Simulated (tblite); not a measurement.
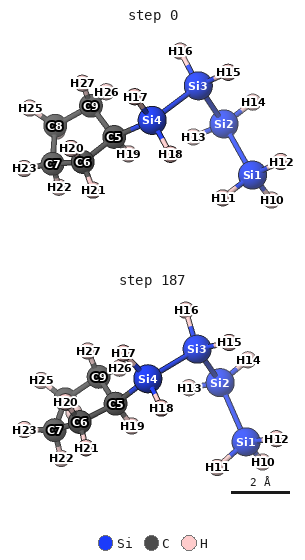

The structure of C₅H₁₈Si₄ before (top) and after (bottom) a relaxation, at one scale.

Style: ball-and-stick. Shown face on.

Computed with GFN2-xTB geometry optimisation, gas phase (tblite 0.8.0). 

> Summarise the run.

Over 187 geometry steps the energy falls by 4.87 kcal/mol. An H atom moves most after the best rigid fit: 0.83 Å. Largest moves by element: H 0.83 Å, Si 0.56 Å, C 0.51 Å. Some distances before and after: C–Si 1.861 → 1.903 Å, Si–Si 2.298 → 2.329 Å, H–Si 1.501 → 1.472 Å, C–C 1.527 → 1.541 Å. Among the angles between lasting bonds that change: Si–Si–Si 106.8° → 114.6°, Si–Si–Si 108.0° → 115.1°, H–Si–H 108.8° → 102.3°. Groups turn about Si–Si by about 25°. Cost: 4.7 s on 1 thread of Arm Neoverse N1, with other jobs on the host.
